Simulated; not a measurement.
# HfH4SO3: a changed input and its effect

System: HfH4SO3.
Method of run A: RKS PBE0-D4/def2-TZVPP.

The geometry comes from this level: PBE0-D4/def2-TZVP. Text and figures count atoms from 1; the logs count them from 0 in places.

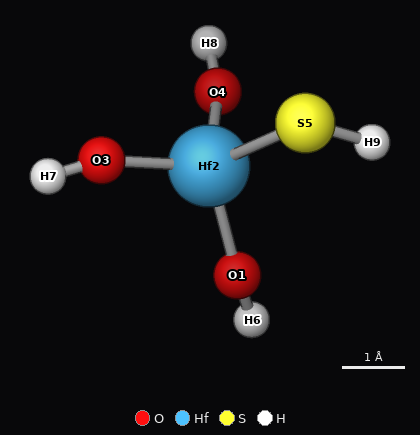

Figure 1. The structure (ball-and-stick view, seen at a tilt; atoms are numbered from 1 in the order of the input). Sticks mark near contacts.

**Input, run A**
```yaml
crystal:
  periodic: [false, false, false]
  atoms:
    - {symbol: O, position_ang: [-1.260729, 1.366142, 0.202506]}
    - {symbol: Hf, position_ang: [0.106206, 0.047217, -0.080194]}
    - {symbol: O, position_ang: [1.572768, 0.700900, -1.126353]}
    - {symbol: O, position_ang: [-0.692370, -1.504948, -0.883896]}
    - {symbol: S, position_ang: [1.113512, -0.562580, 2.099787]}
    - {symbol: H, position_ang: [-2.109219, 1.795272, 0.174263]}
    - {symbol: H, position_ang: [2.104690, 1.278289, -1.664176]}
    - {symbol: H, position_ang: [-0.744788, -2.318297, -1.374674]}
    - {symbol: H, position_ang: [-0.090059, -0.802004, 2.652739]}
basis:
  gaussian: {orbitals: def2-TZVPP}
hamiltonian: {xc: pbe0, dispersion: d4}
output: {orbitals: {seedname: orbitals}}
```

Command:
```bash
dft run in.yaml --threads 4 --pin off --events-out ev --progress --plain --max-ram 10444MiB
```

Hardware: 4 threads of Arm Neoverse V1, 23 GiB of memory available, shared host.

**Output (run A)**
```
Functional definition: PBE0
  parameter a = 0.25
  parameter kappa = 0.804
  parameter beta = 0.06672455060314922
  exchange = (1 - a)*pbe_x(kappa = kappa, mu = beta*pi^2/3) + a*exact_x
  correlation = pbe_c(beta = beta)
1408 factors; their error is unknown
mean field evaluation 1: about -18332.2551 eV, gradient 9.9e1 eV
mean field evaluation 2: about -18279.1925 eV, gradient 1.9e2 eV
mean field evaluation 4: about -18347.8766 eV, gradient 7.2e0 eV
mean field evaluation 8: about -18348.0003 eV, gradient 2.8e-1 eV
mean field evaluation 16: about -18348.0363 eV, gradient 1.7e-4 eV
mean field -18348.03629863 eV, -674.2778972289 hartree, gradient 3.1e-5 eV, S^2 0.000000; 0 other end points of the search recorded, 0 dependent functions left out
reference -18348.03633177 eV, -674.2778984469 hartree; 28, 28 occupied and 219, 219 virtual orbitals, 1408 factors
Total energy: -18348.19378129 eV, -674.2836846098 hartree
```

For run B the input was changed thus:
```diff
-hamiltonian: {xc: pbe0, dispersion: d4}
+hamiltonian: {xc: {name: wB97X-V}}
```

How does run B compare with run A?

The total energies belong to different models, so their difference says nothing on which is more stable or more accurate. The HOMO goes from −6.98 to −9.31 eV. The LUMO goes from −0.15 to 1.47 eV. On the same kind of shared host run B took about 2.6 times as long.

**Output (run B)**
```
Functional definition: wB97X-V
  parameter omega = 0.3/bohr
  parameter cx = 0.167
  parameter cx1 = 0.603
  parameter cx2 = 1.194
  parameter css0 = 0.556
  parameter css1 = -0.257
  parameter cos0 = 1.219
  parameter cos1 = -1.850
  parameter b = 6.0
  parameter c = 0.01
  exchange = spin_sum(e_x_unif_sr(omega)*poly(b97_u_x, 1 - cx, cx1, cx2)) + cx*exact_x_sr(omega) + exact_x_lr(omega)
  correlation = spin_sum(e_c_pw_same_spin*poly(b97_u_same, css0, css1))
      + integral(e_c_pw_opposite_spin*poly(b97_u_opposite, cos0, cos1)) + vv10(b, c)
1338 factors; their error is unknown
302 factors; integrals over basis functions are off by at most 1.1e-5 eV
mean field evaluation 1: about -18341.5977 eV, gradient 8.9e1 eV
mean field evaluation 2: about -18333.4647 eV, gradient 1.1e2 eV
mean field evaluation 4: about -18354.3467 eV, gradient 2.0e0 eV
mean field evaluation 8: about -18354.3594 eV, gradient 8.8e-2 eV
mean field evaluation 16: about -18354.3798 eV, gradient 2.3e-4 eV
mean field -18354.37977100 eV, -674.5110155389 hartree, gradient 4.9e-5 eV, S^2 0.000000; 0 other end points of the search recorded, 0 dependent functions left out
reference -18354.37976885 eV, -674.5110154597 hartree; 28, 28 occupied and 219, 219 virtual orbitals, 1338 factors
Total energy: -18354.37976885 eV, -674.5110154597 hartree
```

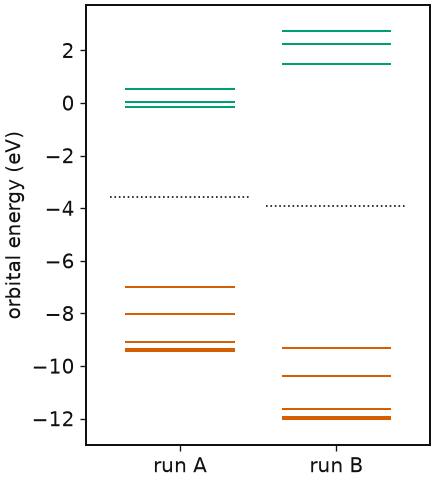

Figure 2. The five highest filled and three lowest empty orbital energies of the two runs; the dotted lines part filled from empty levels. The HOMO–LUMO gap is 6.83 eV in run A and 10.78 eV in run B.

**The two runs side by side**

```tsv
quantity	run A	run B
outcome	converged	converged
total energy (hartree)	−674.283685	−674.511015
HOMO (eV)	−6.98	−9.31
LUMO (eV)	−0.15	1.47
basis functions	247	247
wall time (shared host)	4.3 s	11 s
```
